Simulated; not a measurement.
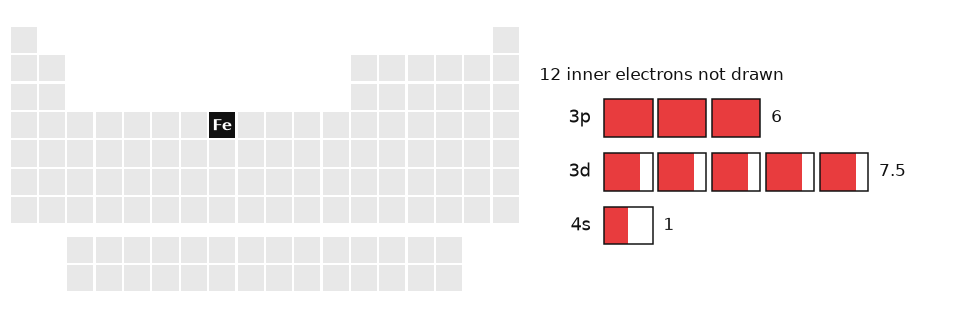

Left, the place of iron in the periodic table; right, the outer shells as the input fills them: a box for each of the 2l + 1 orbitals, shaded by the share of the shell that is filled, with the electron count at the right.

Atomic calculation, with input and output: Fe (charge -0.5)

Fe (charge -0.5), configuration [Ar] 3d7.5 4s1. Level asked for: scalar-relativistic Kohn-Sham, PBEsol, spin-unpolarised, spherical densities, finite nucleus (a radial solver).

### Outcome

| quantity | value |
| --- | --- |
| outcome | not converged |
| total energy | −1271.3129 hartree |
| kinetic energy | 1287.2563 hartree |
| electron–nucleus energy | −3052.4631 hartree |
| Hartree energy | 548.657597 hartree |
| exchange–correlation energy | −54.763648 hartree |
| SCF iterations | 170 |
| hardware | 1 CPU thread, shared host |
| wall time | 0.89 s |

### Diagnosis

The run did not meet its convergence test in 170 iterations, so its last values are not results.

### Input file
```
Z 26
configuration [Ar] 3d7.5 4s1
relativity scalar-relativistic
functional pbe_sol,pbe_sol
spin unpolarised
nucleus finite rms 3.7377 fm
c 137.035999084
```

Energies in input and log are in hartree, lengths in bohr (the nuclear radius in fm).

### Output
```
1s      1   2.0000        -256.65498417
2s      1   2.0000         -29.78421282
2p      1   6.0000         -25.34575139
3s      1   2.0000          -3.15756485
3p      1   6.0000          -1.91966297
3d      1   7.5000          -0.02706358
4s      1   1.0000          -0.07494097
Etot -1271.3128806449326
Ekin 1287.2562703775595
Encl -3052.463100097658
Eh 548.6575967833193
Exc -54.76364770815369
err 0.13531878874881317
it 170
```
